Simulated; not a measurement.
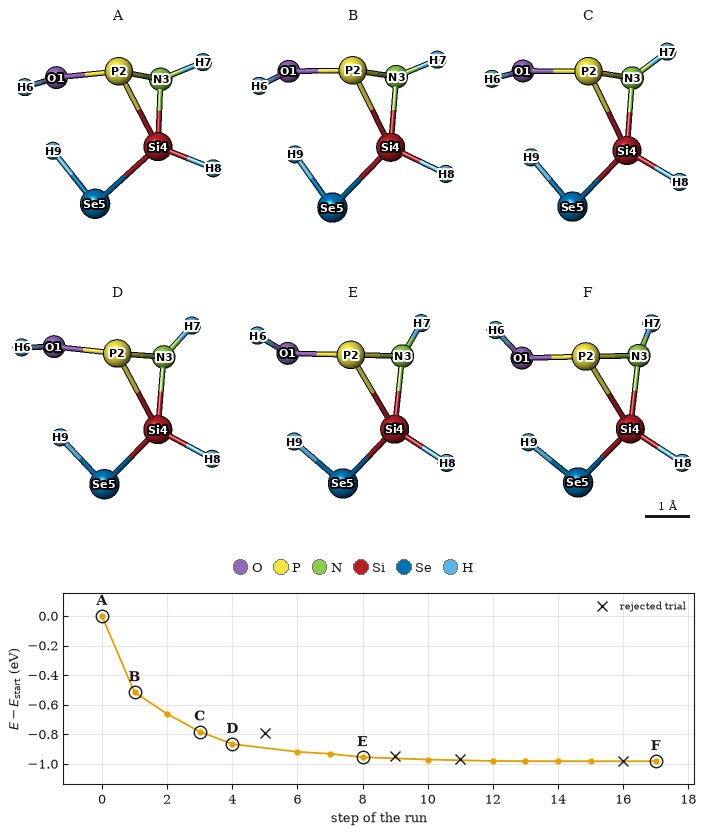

Frames of a relaxation of SiPNH4SeO, marked on the history of the run. Style: ball-and-stick. Shown at a tilt.

The run was meant to prepare an end point of a later path (torsion) calculation, from a guessed geometry; whether the relaxed structure still is that end point isn't judged here.

Method: RKS PBE-D4/def2-mTZVP. Set-up: no spin polarisation; force threshold 0.015 eV/Å; at most 40 steps.

Q: Describe the path.

A: The atom that moves furthest after the best rigid fit is H6 (0.81 Å). Largest moves by element: H 0.81 Å, N 0.50 Å, Se 0.38 Å, P 0.28 Å, O 0.20 Å, Si 0.14 Å. Near-neighbour distances that change, for instance: P2–Si4 2.148 → 2.244 Å, Se5–H9 1.583 → 1.494 Å, N3–H7 1.091 → 1.020 Å, Si4–Se5 2.344 → 2.282 Å. Among the angles between lasting bonds that change: Si4–N3–H7 106.1° → 145.7°, P2–N3–H7 104.2° → 130.4°, Se5–Si4–H8 121.7° → 108.3°. Among other motions, torsion angles change about O1–P2 by about 65°. After 13 accepted moves (17 points after the start) the energy has fallen by 0.982 eV. Largest force component: 3.5 eV/Å at the start, 0.0074 eV/Å at the end. The line search rejected the trial steps at points 5, 9, 11, 16 of the run, counted from 0. From step 0 to 1: H9 moves most (0.19 Å), energy −0.516 eV. From step 1 to 3: H7 moves most (0.31 Å), energy −0.266 eV. From step 3 to 4: H6 moves most (0.20 Å), energy −0.084 eV. From step 4 to 8: H6 moves most (0.28 Å), energy −0.089 eV. From step 8 to 17: H6 moves most (0.18 Å), energy −0.027 eV.

```
step  E − E(0), eV  largest force component, eV/Å      note
   0        0.0000                         3.4661          
   1       -0.5159                         1.2735          
   2       -0.6614                         0.7105          
   3       -0.7817                         0.4576          
   4       -0.8656                         0.4208          
   5       -0.7898                         2.1592  rejected
   6       -0.9184                         0.2670          
   7       -0.9314                         0.8002          
   8       -0.9545                         0.7368          
   9       -0.9456                         0.5220  rejected
  10       -0.9705                         0.2835          
  11       -0.9653                         0.3411  rejected
  12       -0.9800                         0.1713          
  13       -0.9814                         0.0404          
  14       -0.9814                         0.0600          
  15       -0.9817                         0.0194          
  16       -0.9817                         0.0885  rejected
  17       -0.9819                         0.0074
```

The PBE-D4/def2-mTZVP relaxation behind this (9 atoms in its input) took 57 s of wall time on 2 threads of Arm Neoverse V2, with a peak memory of 0.19 GiB. Command: `dft run input.yaml --threads 2 --pin off --max-ram 3072MiB --backend cpu --events-out ev --progress --plain --runs-dir out`. The host was shared with other jobs. The program was a development build.
